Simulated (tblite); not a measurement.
# CH6O2Si: energy and gradient calculation

System: CH6O2Si, multiplicity 3.
Method: GFN1-xTB, U-SCC (tblite 0.8.0).

The geometry is that of the parent species in another charge or spin state. The geometry comes from this level: GFN2-xTB.

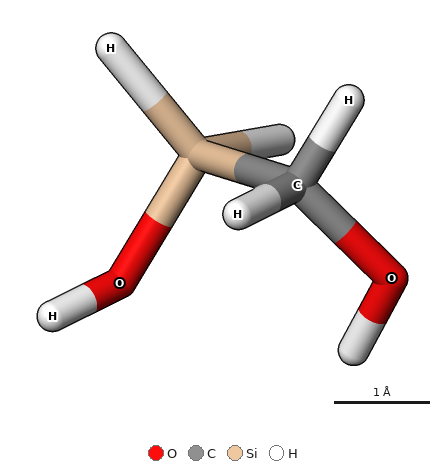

Figure 1. The structure as given in the input (stick view, seen at a tilt).

## Summary

```csv
quantity,value
outcome,converged
total energy,−16.424590 hartree
basis functions,33
largest force,4.128 eV/Å
dipole moment,4.08 D
hardware,"1 thread of Intel Xeon @ 2.50GHz (Skylake/Cascade Lake), 189 GiB of memory available, shared host"
peak memory,0.067 GiB
```

## Input file (run.py)
```python
"""GFN1-xTB energy and gradient"""
import json
import numpy as np
from tblite.interface import Calculator
from tblite.interface import symbols_to_numbers

symbols = list(map(str, np.loadtxt("molecule.xyz", skiprows=2, usecols=0, dtype=str, ndmin=1)))
numbers = np.array(symbols_to_numbers(symbols))
positions = np.loadtxt("molecule.xyz", skiprows=2, usecols=(1, 2, 3), ndmin=2) / 0.529177210903

calc = Calculator("GFN1-xTB", numbers, positions, charge=0, uhf=2)
calc.set("verbosity", 0)
calc.set("accuracy", 0.1)
calc.add("spin-polarization", 1.0)
wfn = calc.singlepoint()

print(f"E(total): {wfn.get('energy') * 627.5095:.8f} kcal/mol")
eps = np.atleast_2d(wfn.get("orbital-energies")) * 27.211386
occ = np.atleast_2d(wfn.get("orbital-occupations"))
filled = occ.sum(axis=0) if eps.shape[0] == 1 else occ[0]
homo = np.nonzero(filled > 0.5)[0].max()
print("  MO   occupation   energy/eV")
for i in range(max(0, homo - 4), min(eps.shape[1], homo + 5)):
    print(f"{i + 1:4d} {filled[i]:10.4f} {eps[0, i]:12.4f}")
mu = wfn.get("dipole") * 2.541746
print(f"dipole: {np.linalg.norm(mu):.4f} D, components " + " ".join(f"{c:.4f}" for c in mu))
q = wfn.get("charges")
g = wfn.get("gradient")
print("atom     charge      dE/dx        dE/dy        dE/dz   (Eh/bohr)")
for i, s in enumerate(symbols):
    print(f"{s:<2}{i + 1:<3} {q[i]:9.4f} {g[i, 0]:12.7f} {g[i, 1]:12.7f} {g[i, 2]:12.7f}")
print(f"gradient norm {np.linalg.norm(g):.6f} Eh/bohr")
out = {k: np.asarray(wfn.get(k)).tolist() for k in ("energy", "gradient", "charges", "dipole", "orbital-energies", "orbital-occupations")}
out.update(symbols=symbols, positions=(positions * 0.529177210903).tolist())
json.dump(out, open("results.json", "w"))
```

## File molecule.xyz
```
10

O     -1.507250     1.094940     0.328430
C     -0.202330     0.740560     0.772770
Si     0.374630    -0.918320     0.015040
O      0.508370    -0.752070    -1.600070
H     -1.540010     1.001080    -0.629090
H     -0.277370     0.681320     1.858460
H      0.493640     1.564070     0.550690
H      1.655460    -1.285330     0.620380
H     -0.679090    -1.914920     0.101870
H      1.173950    -0.211320    -2.018480
```

Launch command:
```bash
python run.py
```

## What the program printed
```
E(total): -10306.58609309 kcal/mol
  MO   occupation   energy/eV
  10     1.0000     -13.9581
  11     1.0000     -13.7505
  12     1.0000     -12.3984
  13     1.0000     -12.1312
  14     0.9396      -4.6609
  15     0.0604      -4.5190
  16     0.0000      -3.9518
  17     0.0000      -3.1727
  18     0.0000      -2.7850
dipole: 4.0779 D, components 1.7760 3.2460 -1.7141
atom     charge      dE/dx        dE/dy        dE/dz   (Eh/bohr)
O 1     -0.4829   -0.0295521    0.0163440   -0.0162813
C 2      0.2521    0.0505233   -0.0591530   -0.0198416
Si3      0.2112   -0.0066723    0.0515909   -0.0295575
O 4     -0.5061   -0.0017757   -0.0069192    0.0107499
H 5      0.3087    0.0013632   -0.0015601    0.0157178
H 6     -0.0213   -0.0027616    0.0100570    0.0004395
H 7      0.0427   -0.0077166    0.0076364    0.0085893
H 8     -0.0583   -0.0021137   -0.0088319    0.0080548
H 9     -0.0263    0.0052853   -0.0068930    0.0042225
H 10     0.2803   -0.0065799   -0.0022711    0.0179065
gradient norm 0.112955 Eh/bohr
```

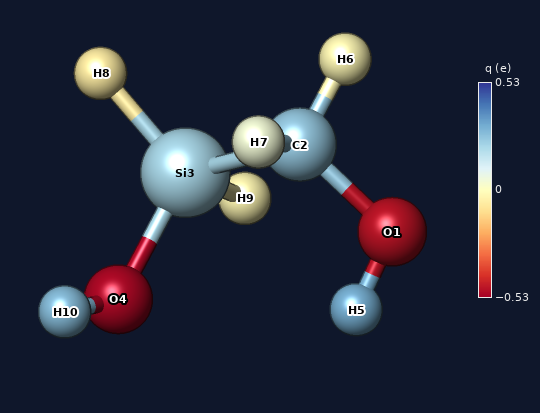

Figure 2. Mulliken charges, as the colour of each atom (ball-and-stick view, seen at a tilt; atoms are numbered from 1 in the order of the input). By element: O −0.51 to −0.48, C +0.25, Si +0.21 and H −0.06 to +0.31 e.

Time and hardware: the tblite run behind this (10 atoms in its input) took 0.33 s on one thread of Intel Xeon at 2.5 GHz (Skylake/Cascade Lake). The machine was shared with other jobs.
